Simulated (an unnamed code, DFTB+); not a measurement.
**Relative energies of C3H9N isomers**

3 of its isomers, all singlets with charge 0: A = isopropylamine `CC(C)N`; B = propylamine `CCCN`; C = trimethylamine `CN(C)C`.

Shapes, held fixed at every level: PBE0-D4/def2-TZVP. Flexible molecules stand in one conformer, not always the lowest. Programs: unnamed code, DFTB+ 25.1.

Electronic energies in kJ/mol, without zero-point or thermal terms.

```tsv
level	kind	B − A	C − A
DFTB2	semi-empirical	+9.2	+65.8
PBE-D4/def2-TZVPP	GGA	+10.9	+56.2
r2SCAN-D4/def2-TZVPP	meta-GGA	+13.2	+59.6
B3LYP-D4/def2-TZVPP	global hybrid	+11.5	+55.3
PBE0-D4/def2-TZVPP	global hybrid	+11.3	+59.2
B2PLYP/def2-TZVPP	double hybrid	+12.4	+58.3
CCSD/def2-TZVPP	coupled cluster or CI	+13.1	+61.3
CCSD(T)/CBS estimate	coupled cluster or CI	+14.2	+63.7
```

The highest level, CCSD(T)/CBS estimate, puts A lowest of these. All levels agree on that. The B − A difference spans +9.2 to +14.2 kJ/mol over the levels. The CBS estimate extrapolates MP2 from def2-TZVPP and def2-QZVPP and adds CCSD(T) − MP2 in the triple-zeta set, cores frozen.

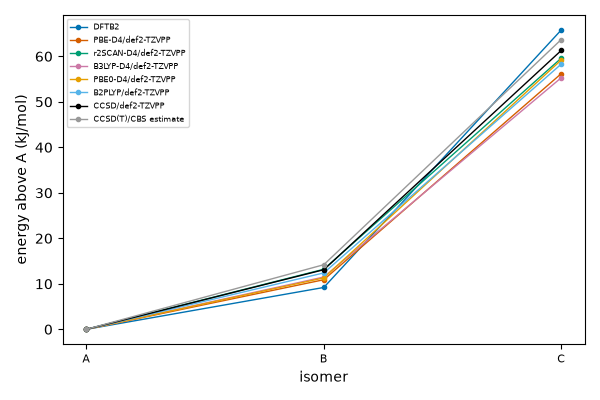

Relative energies of the isomers.
